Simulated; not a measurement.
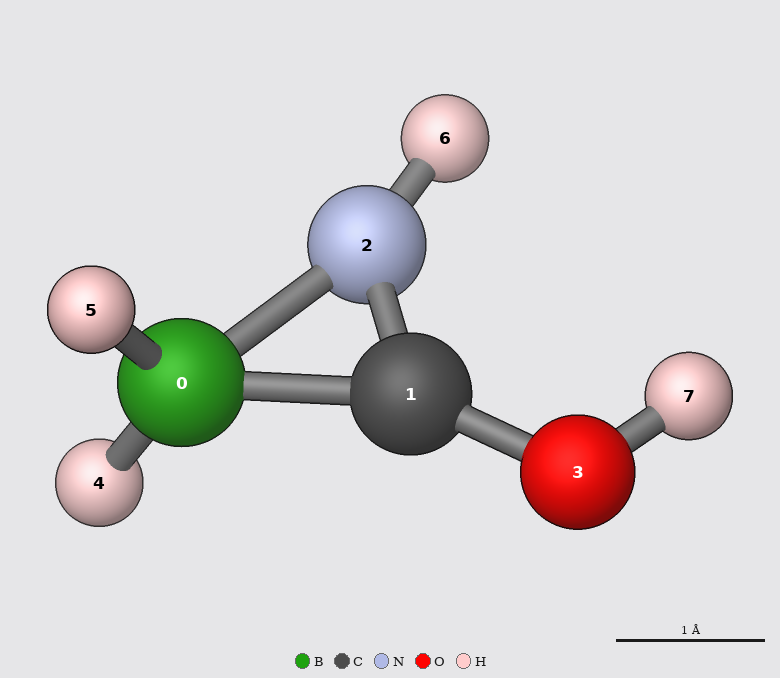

The structure as it stands in the input. Atoms are numbered from 0, in the order of the input.

Input:

```yaml
crystal:
  periodic: [false, false, false]
  atoms:
    - {symbol: B, position_ang: [-0.375313, 1.102030, -0.312180]}
    - {symbol: C, position_ang: [-0.280987, -0.405628, 0.065162]}
    - {symbol: N, position_ang: [0.891374, 0.069776, 0.052159]}
    - {symbol: O, position_ang: [-0.775837, -1.593434, 0.311645]}
    - {symbol: H, position_ang: [-0.467814, 1.401130, -1.469074]}
    - {symbol: H, position_ang: [-0.644866, 1.894540, 0.545519]}
    - {symbol: H, position_ang: [1.814916, -0.304735, 0.223936]}
    - {symbol: H, position_ang: [-0.069370, -2.220780, 0.527033]}
basis:
  gaussian: {orbitals: "6-31G*"}
magnetization: {spin_polarized: true, initial_magnetization: 0}
hamiltonian: {xc: {name: BLYP}, dispersion: d3bj}
md: {timestep: 2 fs, n_steps: 50, ensemble: nvt_nose_hoover, temperature: 300, initial_velocities: maxwell_boltzmann, seed: 481}
```

It was started with:

```sh
dft run in.yaml --threads 2 --pin off --events-out ev --progress --plain --max-ram 4352MiB
```

Output (its end):

```
mean field -5312.05139642 eV, -195.2142881806 hartree, gradient 2.7e-5 eV, S^2 0.000000; 1 other end points of the search recorded, 0 dependent functions left out
the calculation of the forces begins
reference -5312.05165367 eV, -195.2142976345 hartree; 15, 15 occupied and 53, 53 virtual orbitals, 799 factors
md step    50: t =   100.00 fs  T =   235.4 K  F+E_penalty+E_count = -5312.30226784 eV  E_kin = 0.182574 eV  conserved = -5312.14920604 eV  (32 SCF iters, 5 dispersion substeps)
Total energy: -5312.30252509 eV, -195.2235169891 hartree
Atom 0 at    -1.002377     0.983727    -0.345869 Å, force     2.176039     0.605053     0.267691 eV/Å
Atom 1 at     0.051219    -0.231292     0.001612 Å, force    -2.044791     0.136410     0.463794 eV/Å
Atom 2 at     1.294423    -0.218061     0.286000 Å, force     0.587454     0.597000    -0.396486 eV/Å
Atom 3 at    -0.834862    -1.330007     0.163994 Å, force    -0.522622     1.331653    -0.987434 eV/Å
Atom 4 at    -1.908099     0.800955    -1.064052 Å, force    -0.551091    -0.349747    -0.266290 eV/Å
Atom 5 at    -0.773269     2.131347     0.036246 Å, force    -0.164563    -0.726025     0.032065 eV/Å
Atom 6 at     1.753104    -1.128340     0.496165 Å, force    -0.443837     0.053973    -0.006801 eV/Å
Atom 7 at    -0.336435    -2.023815     0.571700 Å, force     0.963411    -1.648317     0.893461 eV/Å
Dipole moment:    -0.028425    -0.395370     0.116730 e Å
```

Self-consistency was reached.

Cost: a run of the calculation behind this (8 atoms in its input) took 53 s of wall time on 2 threads of AMD EPYC 9B14. The host was shared with other jobs. The program was a development build.
